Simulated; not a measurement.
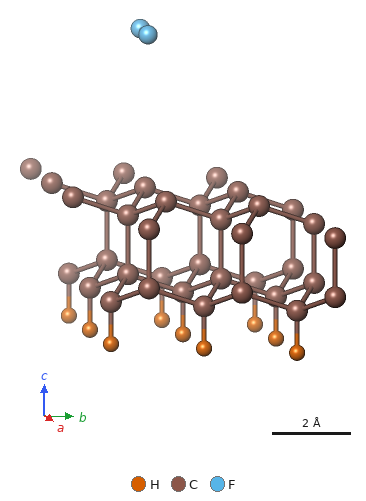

Starting frame of a dynamics run of F2 on C(111), underside capped with H (47 atoms in the cell). Style: ball-and-stick. Shown: the simulation cell, with the vacuum cut short, slightly off an axis. Bonds to atoms that aren't drawn are left out.

Level of theory: DFT PBEsol, scalar-relativistic, plane waves, PAW.

Set-up: plane-wave cutoff 420 eV; k-point mesh 2 × 2 × 1; Fermi-Dirac smearing 0.02 eV; spin collinear; low-accuracy preset; 27 atoms held fixed; constant energy (NVE); time step 0.5 fs; at the start 2 atoms move with typed velocities and the others are at rest. The run takes 130 fs.

Predict how the run goes.

Answer. Over the second half the temperature averages 1316 K (spread ±708 K). It is well above the start because potential energy is released as heat. The potential energy still changes at the end, so equilibrium isn't shown. The potential energy in the second half lies on average 65.0 meV per atom below the first frame. Root-mean-square distances from the starting positions over the second half, with the common drift of all atoms taken out: F 1.84 Å, C 0.11 Å. Against the typical shortest distance between atoms in the first frame, about 1.5 Å, the F atoms wander away from their sites and keep going, while the C atoms only vibrate. 2 of the 20 free atoms end more than three quarters of that spacing from the start. Bond changes: 2 C–F bonds form between 120 fs and 128 fs. The total energy stays between −2.3 and 0 meV per atom of its start. A straight-line fit has a slope that amounts to −2.2 meV per atom over 130 fs (4.0 % of the mean kinetic energy), its mean offset in the second half is 2.0 %, and the ripple about the line is 1.5 % of the kinetic energy's fluctuation. That is tolerable for a short run, though not tight (an offset or drift over 2 % of the kinetic energy, or a ripple over 7 %).

Along the run (each row but the first and the last is the mean over the interval that it begins):

```tsv
time (fs)	potential energy (meV/atom)	T (K)
0.0	0.0	155
21.5	-26.4	630
43.0	-29.0	678
64.5	-35.1	791
86.0	-42.5	910
107.5	-109.5	2108
129.0	-157.6	2980
```

The paths of the atoms:

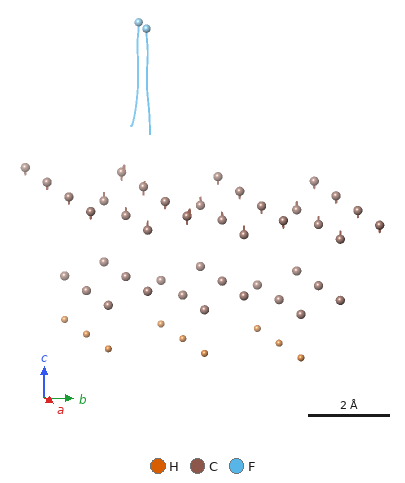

Limits of the set-up: the program's low-accuracy preset was used; the periodic images lie only 7.6 Å apart, so the values are limited by the cell's size.

PAW datasets: the set soft_1.

Time and hardware: the PBEsol dynamics run behind this (47 atoms in its input) took 48 min on 4 threads of Intel Xeon 6975P-C (Granite Rapids), with a peak memory of 3.5 GiB. Launch command: `dft run input.yaml --threads 4 --pin off --max-ram 10240MiB --backend cpu --events-out ev --progress --plain --runs-dir out`. The host was shared, so the time is rough. The program was a development build.
